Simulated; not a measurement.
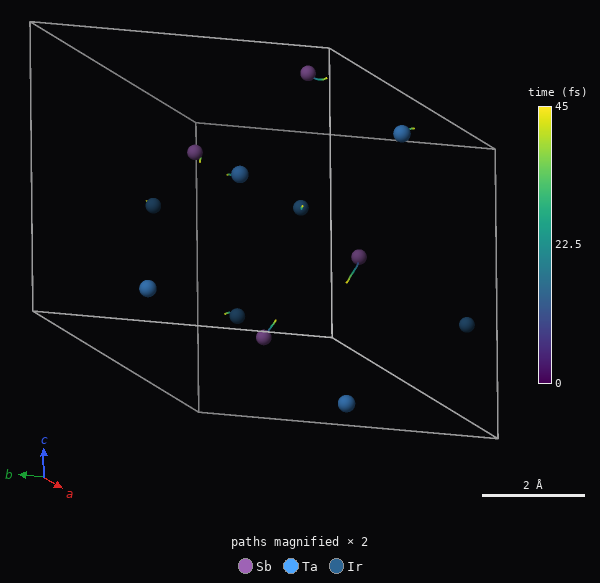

First-principles dynamics of an amorphous cell of composition TaSbIr (12 atoms in the cell), 45 fs long. Lines trace each atom's path, coloured by time; spheres stand at the starting positions. The excursions are magnified 2 times. Seen from a free direction in the simulation cell.

The calculation used DFT, PAW plane waves, PBE. Run with plane-wave cutoff 420 eV; k-point mesh 3 × 2 × 3; Fermi-Dirac smearing 0.1 eV; Langevin thermostat (NVT); set temperature 1200 K; time step 1.5 fs.

Describe the motion.

Answer. Root-mean-square distances from the starting positions over the second half, with the common drift of all atoms taken out: Sb 0.23 Å, Ta 0.10 Å, Ir 0.08 Å. The run lasts only 45 fs, too short to tell vibration from diffusion.

Limits of the set-up: the k-point mesh may be coarse for a cell with partly filled bands; the periodic images lie only 5.9 Å apart, so the values are limited by the cell's size.

Timing: the run behind this (12 atoms in its input) took 9.3 min of wall time on 2 threads of Arm Neoverse N1, with a peak memory of 0.93 GiB. The host was shared, and the program was a development build.
